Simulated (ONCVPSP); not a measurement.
Pseudopotential generation for W

System: tungsten (W, Z = 74), core [Kr] 4d10 4f14 5s2, reference valence 5p6 5d4 6s2, valence charge 12.
Method: ONCV potential, PBE, fully relativistic, made with ONCVPSP 4.0.1.

**The input**
```
# ATOM AND REFERENCE CONFIGURATION
# atsym  z   nc   nv     iexc    psfile
  W 74.00   11    3        4      upf
#
#   n    l    f
    1    0    2.00
    2    0    2.00
    2    1    6.00
    3    0    2.00
    3    1    6.00
    3    2   10.00
    4    0    2.00
    4    1    6.00
    4    2   10.00
    4    3   14.00
    5    0    2.00
    5    1    6.00
    5    2    4.00
    6    0    2.00
#
# PSEUDOPOTENTIAL AND OPTIMIZATION
# lmax
    2
#
#   l,   rc,      ep,       ncon, nbas, qcut
    0    2.90    0.00    4    9    2.20
    1    1.50    0.00    3    6   14.00
    2    2.85    0.00    4    8    4.30
#
# LOCAL POTENTIAL
# lloc, lpopt,  rc(5),   dvloc0
    4    5    1.20    6.00
#
# VANDERBILT-KLEINMAN-BYLANDER PROJECTORs
# l, nproj, debl
    0    2    3.50
    1    2    2.70
    2    2    0.90
#
# MODEL CORE CHARGE
# icmod, fcfact, rcfact
    0    0.00    0.00
#
# LOG DERIVATIVE ANALYSIS
# epsh1, epsh2, depsh
   -3.00    5.00    0.02
#
# OUTPUT GRID
# rlmax, drl
    6.00    0.01
#
# TEST CONFIGURATIONS
# ncnf
    4
# nvcnf
#   n    l    f
    3
    5    1    6.00
    5    2    4.00
    6    0    1.00
#
    3
    5    1    6.00
    5    2    4.00
    6    0    0.00
#
    3
    5    1    6.00
    5    2    3.00
    6    0    0.00
#
    3
    5    1    6.00
    5    2    4.50
    6    0    1.50
#
```

Run as:
```bash
oncvpspr.x < W.dat > W.out
```

**Output (extracts)**
```
ONCVPSP  (Optimized Norm-Conservinng Vanderbilt PSeudopotential)
relativistic version 4.0.1

#   n    l    f        energy (Ha)
    1    0    2.00    -2.5504006D+03
    2    0    2.00    -4.3988248D+02
    2    1    6.00    -3.7088232D+02    -4.2060006D+02
    3    0    2.00    -1.0130038D+02
    3    1    6.00    -8.1972750D+01    -9.2723734D+01
    3    2   10.00    -6.5216124D+01    -6.7553724D+01
    4    0    2.00    -2.0897334D+01
    4    1    6.00    -1.4850661D+01    -1.7341911D+01
    4    2   10.00    -8.5582451D+00    -9.0171897D+00
    4    3   14.00    -1.1805206D+00    -1.2627406D+00
    5    0    2.00    -2.8991485D+00
    5    1    6.00    -1.4867542D+00    -1.8475988D+00
    5    2    4.00    -1.5439274D-01    -1.8115084D-01
    6    0    2.00    -2.1012278D-01

Reference configufation results
  iterations    29
  all-electron total energy (Ha)   -1.61658737D+04

Begin loop to  construct optimized pseudo wave functions
and semi-local pseudopoentials for all angular momenta

   Wellstate for l =  0  n =  9 kap= -1
     eigenvalue =   3.2899
     asymptotic potential =   3.7899
     half-point radius =  4.7078

Calculating optimized projector #   1

 for l=   0

    Fraction of norm inside rc  0.461380
    Optimizing pswf for qcut=   2.20 a_B^-1,  ecut=   2.42 Ha
    Residual kinetic energy error=  2.15D-03 Ha

    Energy error per electron        Cutoff
         Ha          eV             Ha
         0.01000     0.27211        1.58
         0.00100     0.02721        3.88
         0.00010     0.00272       24.45
         0.00001     0.00027       29.44

Calculating optimized projector #   2

 for l=   0

    Fraction of norm inside rc  0.193908
    Optimizing pswf for qcut=   2.20 a_B^-1,  ecut=   2.42 Ha
    Residual kinetic energy error=  3.68D-01 Ha

    Energy error per electron        Cutoff
         Ha          eV             Ha
         0.01000     0.27211       23.25
         0.00100     0.02721       35.99
         0.00010     0.00272       41.70
         0.00001     0.00027       58.74

   Wellstate for l =  1  n =  7 kap= -2
     eigenvalue =   1.2132
     asymptotic potential =   1.7132
     half-point radius =  4.2648

Calculating optimized projector #   1

 for l=   1

    Fraction of norm inside rc  0.725367
    Optimizing pswf for qcut=  14.01 a_B^-1,  ecut=  98.13 Ha
    Residual kinetic energy error=  1.80D-09 Ha
 ERROR pspot:  first pseudo wave function has node,          program will stop
 ERROR pspot: try changing psp parameters for this l
```

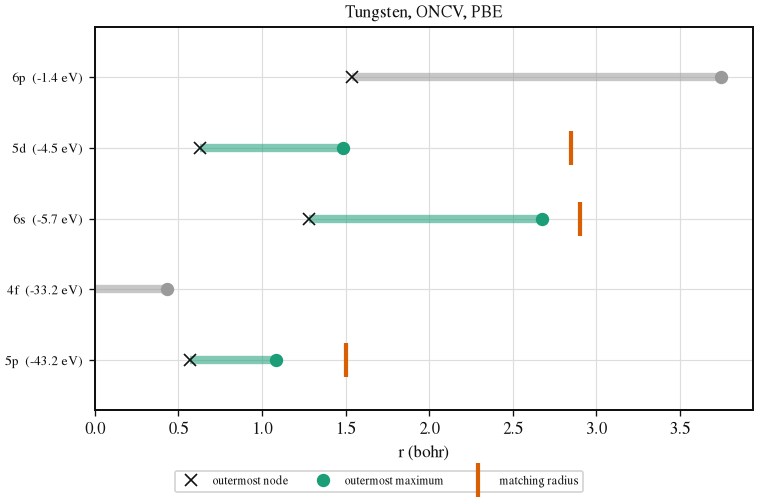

Fig. 1: Outer shells of the all-electron reference atom: each bar runs from the outermost node (or the nucleus) to the outermost maximum of u(r); the tick is the radius chosen for the pseudo-wave. Shells without a tick have no pseudo-wave of their own. Levels, nodes and maxima are from ld1.x, scalar-relativistic.

- Radii against the shells: 5p: 1.50 bohr, outside the maximum; 6s: 2.90 bohr, outside the maximum; 5d: 2.85 bohr, outside the maximum.

**What the run reported**

| quantity | value |
| --- | --- |
| outcome | ended with an error |
| hardware | 1 CPU thread, shared host |
| wall time | 0.81 s |

**Diagnosis**

The generator stopped with the message “ERROR pspot: first pseudo wave function has node, program will stop”. In words: the optimised pseudo-wave of the first projector has a node, so the radial equation cannot be inverted for a potential. It was at work on the p channel when it stopped.
